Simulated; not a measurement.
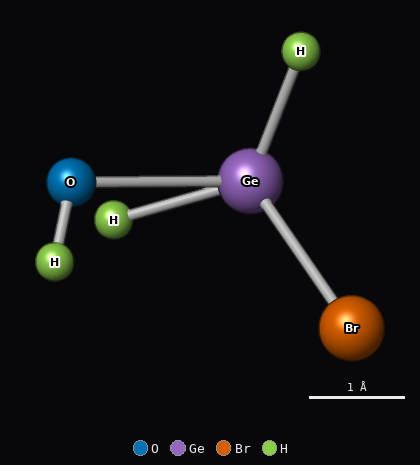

The input geometry (ball-and-stick view, seen at a tilt). Sticks mark near contacts. Bond lengths as drawn: Br–Ge 2.33 Å, Ge–H 1.55 to 1.63 Å, Ge–O 1.99 Å and H–O 0.97 Å.

## GeH3BrO: molecular dynamics (part 1 of 3)

The run: molecular dynamics of GeH3BrO. Method and program: RKS PBE0-D4/def2-mTZVP.

It belongs to a series of runs on one base structure; here: dynamics from the highest image of the converged band.

### Input
```yaml
crystal:
  periodic: [false, false, false]
  atoms:
    - { symbol: O, position_ang: [-0.170998, -1.281429, 0.059875] }
    - { symbol: Ge, position_ang: [0.627833, 0.545539, 0.091335] }
    - { symbol: Br, position_ang: [-1.170553, 1.94457, -0.390449] }
    - { symbol: H, position_ang: [-1.126573, -1.21322, 0.210514] }
    - { symbol: H, position_ang: [1.474711, 0.578604, -1.207164] }
    - { symbol: H, position_ang: [0.40768, -0.638065, 1.18959] }
basis:
  gaussian: { orbitals: def2-mTZVP }
hamiltonian:
  xc: pbe0
  dispersion: d4
md:
  timestep: 0.5
  n_steps: 200
  ensemble: nve
  temperature: 100.0
  initial_velocities: maxwell_boltzmann
  seed: 7150
```

Machine: 2 threads of Intel Xeon @ 2.50GHz (Skylake/Cascade Lake), 16 GiB of memory available, shared host.

Command:
```bash
dft run input.yaml --threads 2 --pin off --max-ram 3072MiB --backend cpu --events-out ev --progress --plain --runs-dir out
```

### Log
```
Engine: dft, x86_64-unknown-linux-gnu
Functional definition: PBE0
  parameter a = 0.25
  parameter kappa = 0.804
  parameter beta = 0.06672455060314922
  exchange = (1 - a)*pbe_x(kappa = kappa, mu = beta*pi^2/3) + a*exact_x
  correlation = pbe_c(beta = beta)
1045 factors; integrals over basis functions are off by at most 6.2e-4 eV
mean field evaluation 1: about -128636.9290 eV, gradient 5.9e1 eV
mean field evaluation 2: about -128591.1734 eV, gradient 1.5e2 eV
mean field evaluation 4: about -128642.6558 eV, gradient 9.2e0 eV
mean field evaluation 8: about -128642.8310 eV, gradient 5.7e-1 eV
mean field evaluation 16: about -128642.8317 eV, gradient 3.1e-5 eV
mean field -128642.83165969 eV, -4727.5368662504 hartree, gradient 3.2e-5 eV, S^2 0.000000; 0 other end points of the search recorded, 0 dependent functions left out
the calculation of the forces begins
reference -128642.83168419 eV, -4727.5368671507 hartree; 39, 39 occupied and 66, 66 virtual orbitals, 1045 factors
md step     0: t =     0.00 fs  T =   100.0 K  F+E_penalty+E_count = -128642.92619431 eV  E_kin = 0.051704 eV  conserved = -128642.87449031 eV  (27 SCF iters)
these checks for a lower state are left out or cut short: starts, cluster_reference, orbital_swaps, neighbouring_geometries, increment
1045 factors; integrals over basis functions are off by at most 6.2e-4 eV
mean field -128642.83207368 eV, -4727.5368814643 hartree, gradient 2.2e-5 eV, S^2 0.000000; 0 other end points of the search recorded, 0 dependent functions left out
the calculation of the forces begins
reference -128642.83209819 eV, -4727.5368823649 hartree; 39, 39 occupied and 66, 66 virtual orbitals, 1045 factors
md step     1: t =     0.50 fs  T =   100.8 K  F+E_penalty+E_count = -128642.92659992 eV  E_kin = 0.052112 eV  conserved = -128642.87448780 eV  (26 SCF iters)
[... from here on the SCF iterations and repeated set-up lines of each step are left out, up to the last step ...]
md step     2: t =     1.00 fs  T =   101.5 K  F+E_penalty+E_count = -128642.92693690 eV  E_kin = 0.052456 eV  conserved = -128642.87448100 eV  (25 SCF iters)
md step     3: t =     1.50 fs  T =   102.2 K  F+E_penalty+E_count = -128642.92731671 eV  E_kin = 0.052846 eV  conserved = -128642.87447089 eV  (26 SCF iters)
md step     4: t =     2.00 fs  T =   103.4 K  F+E_penalty+E_count = -128642.92790172 eV  E_kin = 0.053443 eV  conserved = -128642.87445911 eV  (25 SCF iters)
md step     5: t =     2.50 fs  T =   105.3 K  F+E_penalty+E_count = -128642.92887938 eV  E_kin = 0.054432 eV  conserved = -128642.87444707 eV  (25 SCF iters)
md step     6: t =     3.00 fs  T =   108.3 K  F+E_penalty+E_count = -128642.93044084 eV  E_kin = 0.056006 eV  conserved = -128642.87443504 eV  (25 SCF iters)
md step     7: t =     3.50 fs  T =   112.9 K  F+E_penalty+E_count = -128642.93277658 eV  E_kin = 0.058355 eV  conserved = -128642.87442201 eV  (25 SCF iters)
md step     8: t =     4.00 fs  T =   119.3 K  F+E_penalty+E_count = -128642.93609316 eV  E_kin = 0.061687 eV  conserved = -128642.87440585 eV  (25 SCF iters)
md step     9: t =     4.50 fs  T =   128.2 K  F+E_penalty+E_count = -128642.94064779 eV  E_kin = 0.066264 eV  conserved = -128642.87438410 eV  (26 SCF iters)
md step    10: t =     5.00 fs  T =   140.1 K  F+E_penalty+E_count = -128642.94678914 eV  E_kin = 0.072434 eV  conserved = -128642.87435482 eV  (26 SCF iters)
md step    11: t =     5.50 fs  T =   156.0 K  F+E_penalty+E_count = -128642.95498991 eV  E_kin = 0.080673 eV  conserved = -128642.87431716 eV  (32 SCF iters)
md step    12: t =     6.00 fs  T =   177.1 K  F+E_penalty+E_count = -128642.96586060 eV  E_kin = 0.091589 eV  conserved = -128642.87427201 eV  (32 SCF iters)
md step    13: t =     6.50 fs  T =   204.9 K  F+E_penalty+E_count = -128642.98013975 eV  E_kin = 0.105919 eV  conserved = -128642.87422118 eV  (31 SCF iters)
md step    14: t =     7.00 fs  T =   240.8 K  F+E_penalty+E_count = -128642.99866947 eV  E_kin = 0.124503 eV  conserved = -128642.87416671 eV  (32 SCF iters)
md step    15: t =     7.50 fs  T =   286.7 K  F+E_penalty+E_count = -128643.02236847 eV  E_kin = 0.148258 eV  conserved = -128642.87411021 eV  (32 SCF iters)
md step    16: t =     8.00 fs  T =   344.6 K  F+E_penalty+E_count = -128643.05221318 eV  E_kin = 0.178161 eV  conserved = -128642.87405231 eV  (32 SCF iters)
md step    17: t =     8.50 fs  T =   416.3 K  F+E_penalty+E_count = -128643.08922966 eV  E_kin = 0.215235 eV  conserved = -128642.87399421 eV  (32 SCF iters)
md step    18: t =     9.00 fs  T =   503.9 K  F+E_penalty+E_count = -128643.13448195 eV  E_kin = 0.260544 eV  conserved = -128642.87393832 eV  (32 SCF iters)
md step    19: t =     9.50 fs  T =   609.5 K  F+E_penalty+E_count = -128643.18904062 eV  E_kin = 0.315151 eV  conserved = -128642.87388956 eV  (30 SCF iters, 3 dispersion substeps)
md step    20: t =    10.00 fs  T =   735.1 K  F+E_penalty+E_count = -128643.25391306 eV  E_kin = 0.380057 eV  conserved = -128642.87385562 eV  (33 SCF iters, 3 dispersion substeps)
md step    21: t =    10.50 fs  T =   882.1 K  F+E_penalty+E_count = -128643.32993006 eV  E_kin = 0.456083 eV  conserved = -128642.87384672 eV  (31 SCF iters, 3 dispersion substeps)
md step    22: t =    11.00 fs  T =  1051.6 K  F+E_penalty+E_count = -128643.41759467 eV  E_kin = 0.543721 eV  conserved = -128642.87387399 eV  (31 SCF iters, 3 dispersion substeps)
md step    23: t =    11.50 fs  T =  1243.6 K  F+E_penalty+E_count = -128643.51691672 eV  E_kin = 0.642969 eV  conserved = -128642.87394724 eV  (31 SCF iters, 3 dispersion substeps)
md step    24: t =    12.00 fs  T =  1456.7 K  F+E_penalty+E_count = -128643.62726477 eV  E_kin = 0.753192 eV  conserved = -128642.87407306 eV  (31 SCF iters, 3 dispersion substeps)
md step    25: t =    12.50 fs  T =  1688.5 K  F+E_penalty+E_count = -128643.74726456 eV  E_kin = 0.873011 eV  conserved = -128642.87425349 eV  (30 SCF iters, 3 dispersion substeps)
md step    26: t =    13.00 fs  T =  1934.6 K  F+E_penalty+E_count = -128643.87476820 eV  E_kin = 1.000284 eV  conserved = -128642.87448383 eV  (31 SCF iters, 3 dispersion substeps)
md step    27: t =    13.50 fs  T =  2189.7 K  F+E_penalty+E_count = -128644.00691724 eV  E_kin = 1.132163 eV  conserved = -128642.87475391 eV  (30 SCF iters, 3 dispersion substeps)
md step    28: t =    14.00 fs  T =  2447.1 K  F+E_penalty+E_count = -128644.14028440 eV  E_kin = 1.265232 eV  conserved = -128642.87505220 eV  (31 SCF iters, 3 dispersion substeps)
md step    29: t =    14.50 fs  T =  2699.4 K  F+E_penalty+E_count = -128644.27106042 eV  E_kin = 1.395700 eV  conserved = -128642.87536013 eV  (30 SCF iters, 3 dispersion substeps)
md step    30: t =    15.00 fs  T =  2939.2 K  F+E_penalty+E_count = -128644.39531954 eV  E_kin = 1.519663 eV  conserved = -128642.87565642 eV  (31 SCF iters, 3 dispersion substeps)
md step    31: t =    15.50 fs  T =  3159.1 K  F+E_penalty+E_count = -128644.50931311 eV  E_kin = 1.633389 eV  conserved = -128642.87592451 eV  (30 SCF iters, 3 dispersion substeps)
md step    32: t =    16.00 fs  T =  3352.9 K  F+E_penalty+E_count = -128644.60973032 eV  E_kin = 1.733586 eV  conserved = -128642.87614480 eV  (32 SCF iters, 3 dispersion substeps)
md step    33: t =    16.50 fs  T =  3515.5 K  F+E_penalty+E_count = -128644.69395931 eV  E_kin = 1.817654 eV  conserved = -128642.87630487 eV  (31 SCF iters, 3 dispersion substeps)
md step    34: t =    17.00 fs  T =  3643.6 K  F+E_penalty+E_count = -128644.76027115 eV  E_kin = 1.883876 eV  conserved = -128642.87639561 eV  (31 SCF iters, 3 dispersion substeps)
md step    35: t =    17.50 fs  T =  3735.7 K  F+E_penalty+E_count = -128644.80792660 eV  E_kin = 1.931511 eV  conserved = -128642.87641598 eV  (31 SCF iters, 3 dispersion substeps)
md step    36: t =    18.00 fs  T =  3792.4 K  F+E_penalty+E_count = -128644.83717379 eV  E_kin = 1.960800 eV  conserved = -128642.87637361 eV  (32 SCF iters, 3 dispersion substeps)
md step    37: t =    18.50 fs  T =  3815.7 K  F+E_penalty+E_count = -128644.84912692 eV  E_kin = 1.972846 eV  conserved = -128642.87628105 eV  (31 SCF iters, 3 dispersion substeps)
md step    38: t =    19.00 fs  T =  3809.0 K  F+E_penalty+E_count = -128644.84556046 eV  E_kin = 1.969404 eV  conserved = -128642.87615663 eV  (31 SCF iters, 3 dispersion substeps)
md step    39: t =    19.50 fs  T =  3776.6 K  F+E_penalty+E_count = -128644.82864492 eV  E_kin = 1.952629 eV  conserved = -128642.87601543 eV  (27 SCF iters, 3 dispersion substeps)
md step    40: t =    20.00 fs  T =  3722.8 K  F+E_penalty+E_count = -128644.80071044 eV  E_kin = 1.924839 eV  conserved = -128642.87587110 eV  (32 SCF iters, 3 dispersion substeps)
md step    41: t =    20.50 fs  T =  3652.2 K  F+E_penalty+E_count = -128644.76405433 eV  E_kin = 1.888321 eV  conserved = -128642.87573320 eV  (32 SCF iters, 3 dispersion substeps)
md step    42: t =    21.00 fs  T =  3568.8 K  F+E_penalty+E_count = -128644.72081422 eV  E_kin = 1.845208 eV  conserved = -128642.87560654 eV  (32 SCF iters, 3 dispersion substeps)
md step    43: t =    21.50 fs  T =  3476.4 K  F+E_penalty+E_count = -128644.67290925 eV  E_kin = 1.797416 eV  conserved = -128642.87549306 eV  (32 SCF iters, 3 dispersion substeps)
md step    44: t =    22.00 fs  T =  3378.1 K  F+E_penalty+E_count = -128644.62202347 eV  E_kin = 1.746630 eV  conserved = -128642.87539298 eV  (32 SCF iters, 3 dispersion substeps)
md step    45: t =    22.50 fs  T =  3276.9 K  F+E_penalty+E_count = -128644.56961184 eV  E_kin = 1.694306 eV  conserved = -128642.87530609 eV  (32 SCF iters, 3 dispersion substeps)
md step    46: t =    23.00 fs  T =  3175.1 K  F+E_penalty+E_count = -128644.51691129 eV  E_kin = 1.641679 eV  conserved = -128642.87523253 eV  (32 SCF iters, 3 dispersion substeps)
md step    47: t =    23.50 fs  T =  3074.8 K  F+E_penalty+E_count = -128644.46494489 eV  E_kin = 1.589771 eV  conserved = -128642.87517364 eV  (30 SCF iters, 3 dispersion substeps)
md step    48: t =    24.00 fs  T =  2977.3 K  F+E_penalty+E_count = -128644.41450814 eV  E_kin = 1.539377 eV  conserved = -128642.87513121 eV  (30 SCF iters, 3 dispersion substeps)
md step    49: t =    24.50 fs  T =  2883.8 K  F+E_penalty+E_count = -128644.36614651 eV  E_kin = 1.491041 eV  conserved = -128642.87510572 eV  (30 SCF iters, 3 dispersion substeps)
md step    50: t =    25.00 fs  T =  2794.9 K  F+E_penalty+E_count = -128644.32014871 eV  E_kin = 1.445052 eV  conserved = -128642.87509692 eV  (30 SCF iters, 3 dispersion substeps)
md step    51: t =    25.50 fs  T =  2710.5 K  F+E_penalty+E_count = -128644.27656132 eV  E_kin = 1.401459 eV  conserved = -128642.87510258 eV  (30 SCF iters, 3 dispersion substeps)
md step    52: t =    26.00 fs  T =  2630.6 K  F+E_penalty+E_count = -128644.23522744 eV  E_kin = 1.360108 eV  conserved = -128642.87511941 eV  (30 SCF iters, 3 dispersion substeps)
md step    53: t =    26.50 fs  T =  2554.3 K  F+E_penalty+E_count = -128644.19583894 eV  E_kin = 1.320693 eV  conserved = -128642.87514549 eV  (30 SCF iters, 3 dispersion substeps)
md step    54: t =    27.00 fs  T =  2481.0 K  F+E_penalty+E_count = -128644.15797067 eV  E_kin = 1.282789 eV  conserved = -128642.87518207 eV  (30 SCF iters, 3 dispersion substeps)
md step    55: t =    27.50 fs  T =  2409.5 K  F+E_penalty+E_count = -128644.12106183 eV  E_kin = 1.245829 eV  conserved = -128642.87523296 eV  (31 SCF iters, 3 dispersion substeps)
md step    56: t =    28.00 fs  T =  2338.4 K  F+E_penalty+E_count = -128644.08434257 eV  E_kin = 1.209039 eV  conserved = -128642.87530318 eV  (30 SCF iters, 3 dispersion substeps)
md step    57: t =    28.50 fs  T =  2265.5 K  F+E_penalty+E_count = -128644.04674966 eV  E_kin = 1.171354 eV  conserved = -128642.87539569 eV  (27 SCF iters, 3 dispersion substeps)
md step    58: t =    29.00 fs  T =  2188.2 K  F+E_penalty+E_count = -128644.00689600 eV  E_kin = 1.131387 eV  conserved = -128642.87550879 eV  (30 SCF iters, 3 dispersion substeps)
md step    59: t =    29.50 fs  T =  2103.3 K  F+E_penalty+E_count = -128643.96313654 eV  E_kin = 1.087505 eV  conserved = -128642.87563186 eV  (30 SCF iters, 3 dispersion substeps)
md step    60: t =    30.00 fs  T =  2007.6 K  F+E_penalty+E_count = -128643.91376578 eV  E_kin = 1.038022 eV  conserved = -128642.87574424 eV  (30 SCF iters, 3 dispersion substeps)
md step    61: t =    30.50 fs  T =  1898.4 K  F+E_penalty+E_count = -128643.85737034 eV  E_kin = 0.981558 eV  conserved = -128642.87581265 eV  (30 SCF iters, 3 dispersion substeps)
md step    62: t =    31.00 fs  T =  1774.6 K  F+E_penalty+E_count = -128643.79335366 eV  E_kin = 0.917559 eV  conserved = -128642.87579452 eV  (30 SCF iters, 3 dispersion substeps)
md step    63: t =    31.50 fs  T =  1638.0 K  F+E_penalty+E_count = -128643.72257698 eV  E_kin = 0.846929 eV  conserved = -128642.87564788 eV  (31 SCF iters, 3 dispersion substeps)
md step    64: t =    32.00 fs  T =  1494.3 K  F+E_penalty+E_count = -128643.64794745 eV  E_kin = 0.772595 eV  conserved = -128642.87535242 eV  (31 SCF iters, 3 dispersion substeps)
md step    65: t =    32.50 fs  T =  1353.3 K  F+E_penalty+E_count = -128643.57464710 eV  E_kin = 0.699714 eV  conserved = -128642.87493305 eV  (31 SCF iters, 3 dispersion substeps)
md step    66: t =    33.00 fs  T =  1228.5 K  F+E_penalty+E_count = -128643.50965759 eV  E_kin = 0.635184 eV  conserved = -128642.87447390 eV  (31 SCF iters, 3 dispersion substeps)
md step    67: t =    33.50 fs  T =  1133.9 K  F+E_penalty+E_count = -128643.46039699 eV  E_kin = 0.586291 eV  conserved = -128642.87410585 eV  (30 SCF iters, 3 dispersion substeps)
md step    68: t =    34.00 fs  T =  1080.7 K  F+E_penalty+E_count = -128643.43270515 eV  E_kin = 0.558748 eV  conserved = -128642.87395682 eV  (31 SCF iters, 3 dispersion substeps)
md step    69: t =    34.50 fs  T =  1073.1 K  F+E_penalty+E_count = -128643.42893004 eV  E_kin = 0.554843 eV  conserved = -128642.87408661 eV  (31 SCF iters, 3 dispersion substeps)
md step    70: t =    35.00 fs  T =  1107.5 K  F+E_penalty+E_count = -128643.44705570 eV  E_kin = 0.572604 eV  conserved = -128642.87445203 eV  (31 SCF iters, 3 dispersion substeps)
md step    71: t =    35.50 fs  T =  1172.9 K  F+E_penalty+E_count = -128643.48137708 eV  E_kin = 0.606450 eV  conserved = -128642.87492663 eV  (31 SCF iters, 3 dispersion substeps)
md step    72: t =    36.00 fs  T =  1255.3 K  F+E_penalty+E_count = -128643.52441441 eV  E_kin = 0.649050 eV  conserved = -128642.87536454 eV  (31 SCF iters, 3 dispersion substeps)
md step    73: t =    36.50 fs  T =  1341.3 K  F+E_penalty+E_count = -128643.56914218 eV  E_kin = 0.693481 eV  conserved = -128642.87566123 eV  (31 SCF iters, 3 dispersion substeps)
md step    74: t =    37.00 fs  T =  1421.3 K  F+E_penalty+E_count = -128643.61062584 eV  E_kin = 0.734846 eV  conserved = -128642.87577948 eV  (31 SCF iters, 3 dispersion substeps)
md step    75: t =    37.50 fs  T =  1491.0 K  F+E_penalty+E_count = -128643.64665404 eV  E_kin = 0.770913 eV  conserved = -128642.87574064 eV  (27 SCF iters, 3 dispersion substeps)
md step    76: t =    38.00 fs  T =  1550.9 K  F+E_penalty+E_count = -128643.67747849 eV  E_kin = 0.801882 eV  conserved = -128642.87559697 eV  (32 SCF iters, 3 dispersion substeps)
md step    77: t =    38.50 fs  T =  1604.6 K  F+E_penalty+E_count = -128643.70505865 eV  E_kin = 0.829654 eV  conserved = -128642.87540452 eV  (32 SCF iters, 3 dispersion substeps)
md step    78: t =    39.00 fs  T =  1657.5 K  F+E_penalty+E_count = -128643.73221129 eV  E_kin = 0.857003 eV  conserved = -128642.87520846 eV  (31 SCF iters, 3 dispersion substeps)
md step    79: t =    39.50 fs  T =  1715.3 K  F+E_penalty+E_count = -128643.76190060 eV  E_kin = 0.886862 eV  conserved = -128642.87503898 eV  (30 SCF iters, 3 dispersion substeps)
md step    80: t =    40.00 fs  T =  1782.9 K  F+E_penalty+E_count = -128643.79674613 eV  E_kin = 0.921833 eV  conserved = -128642.87491295 eV  (30 SCF iters, 3 dispersion substeps)
md step    81: t =    40.50 fs  T =  1864.3 K  F+E_penalty+E_count = -128643.83873530 eV  E_kin = 0.963899 eV  conserved = -128642.87483659 eV  (30 SCF iters, 3 dispersion substeps)
md step    82: t =    41.00 fs  T =  1961.7 K  F+E_penalty+E_count = -128643.88909501 eV  E_kin = 1.014285 eV  conserved = -128642.87481016 eV  (30 SCF iters, 3 dispersion substeps)
md step    83: t =    41.50 fs  T =  2076.1 K  F+E_penalty+E_count = -128643.94827016 eV  E_kin = 1.073441 eV  conserved = -128642.87482958 eV  (31 SCF iters, 3 dispersion substeps)
md step    84: t =    42.00 fs  T =  2207.0 K  F+E_penalty+E_count = -128644.01598346 eV  E_kin = 1.141097 eV  conserved = -128642.87488671 eV  (30 SCF iters, 3 dispersion substeps)
md step    85: t =    42.50 fs  T =  2352.6 K  F+E_penalty+E_count = -128644.09136431 eV  E_kin = 1.216394 eV  conserved = -128642.87497040 eV  (30 SCF iters, 3 dispersion substeps)
md step    86: t =    43.00 fs  T =  2510.6 K  F+E_penalty+E_count = -128644.17312650 eV  E_kin = 1.298059 eV  conserved = -128642.87506749 eV  (31 SCF iters, 3 dispersion substeps)
md step    87: t =    43.50 fs  T =  2677.9 K  F+E_penalty+E_count = -128644.25976957 eV  E_kin = 1.384603 eV  conserved = -128642.87516674 eV  (30 SCF iters, 3 dispersion substeps)
md step    88: t =    44.00 fs  T =  2851.8 K  F+E_penalty+E_count = -128644.34976096 eV  E_kin = 1.474502 eV  conserved = -128642.87525856 eV  (31 SCF iters, 3 dispersion substeps)
md step    89: t =    44.50 fs  T =  3029.4 K  F+E_penalty+E_count = -128644.44166840 eV  E_kin = 1.566329 eV  conserved = -128642.87533921 eV  (30 SCF iters, 3 dispersion substeps)
md step    90: t =    45.00 fs  T =  3208.2 K  F+E_penalty+E_count = -128644.53419851 eV  E_kin = 1.658786 eV  conserved = -128642.87541238 eV  (31 SCF iters, 3 dispersion substeps)
md step    91: t =    45.50 fs  T =  3385.9 K  F+E_penalty+E_count = -128644.62612028 eV  E_kin = 1.750632 eV  conserved = -128642.87548871 eV  (30 SCF iters, 3 dispersion substeps)
md step    92: t =    46.00 fs  T =  3559.7 K  F+E_penalty+E_count = -128644.71608019 eV  E_kin = 1.840497 eV  conserved = -128642.87558322 eV  (31 SCF iters, 3 dispersion substeps)
md step    93: t =    46.50 fs  T =  3726.3 K  F+E_penalty+E_count = -128644.80235318 eV  E_kin = 1.926643 eV  conserved = -128642.87571062 eV  (27 SCF iters, 3 dispersion substeps)
md step    94: t =    47.00 fs  T =  3881.2 K  F+E_penalty+E_count = -128644.88261278 eV  E_kin = 2.006736 eV  conserved = -128642.87587716 eV  (30 SCF iters, 3 dispersion substeps)
md step    95: t =    47.50 fs  T =  4018.6 K  F+E_penalty+E_count = -128644.95384028 eV  E_kin = 2.077766 eV  conserved = -128642.87607419 eV  (31 SCF iters, 3 dispersion substeps)
md step    96: t =    48.00 fs  T =  4131.6 K  F+E_penalty+E_count = -128645.01246526 eV  E_kin = 2.136188 eV  conserved = -128642.87627724 eV  (30 SCF iters, 3 dispersion substeps)
md step    97: t =    48.50 fs  T =  4213.0 K  F+E_penalty+E_count = -128645.05475553 eV  E_kin = 2.178307 eV  conserved = -128642.87644884 eV  (30 SCF iters, 3 dispersion substeps)
md step    98: t =    49.00 fs  T =  4256.6 K  F+E_penalty+E_count = -128645.07740321 eV  E_kin = 2.200854 eV  conserved = -128642.87654892 eV  (30 SCF iters, 3 dispersion substeps)
md step    99: t =    49.50 fs  T =  4258.1 K  F+E_penalty+E_count = -128645.07814585 eV  E_kin = 2.201597 eV  conserved = -128642.87654906 eV  (30 SCF iters, 3 dispersion substeps)
md step   100: t =    50.00 fs  T =  4215.9 K  F+E_penalty+E_count = -128645.05622488 eV  E_kin = 2.179784 eV  conserved = -128642.87644104 eV  (31 SCF iters, 3 dispersion substeps)
md step   101: t =    50.50 fs  T =  4131.8 K  F+E_penalty+E_count = -128645.01254731 eV  E_kin = 2.136305 eV  conserved = -128642.87624210 eV  (30 SCF iters, 3 dispersion substeps)
md step   102: t =    51.00 fs  T =  4010.3 K  F+E_penalty+E_count = -128644.94948176 eV  E_kin = 2.073493 eV  conserved = -128642.87598851 eV  (31 SCF iters, 3 dispersion substeps)
md step   103: t =    51.50 fs  T =  3857.8 K  F+E_penalty+E_count = -128644.87036804 eV  E_kin = 1.994645 eV  conserved = -128642.87572268 eV  (31 SCF iters, 3 dispersion substeps)
```

Run time: the PBE0-D4/def2-mTZVP dynamics run behind this (6 atoms in its input) took 10 min of wall time on 2 threads of Intel Xeon Platinum 8175M (Skylake/Cascade Lake). The machine was shared, and the program was a development build.
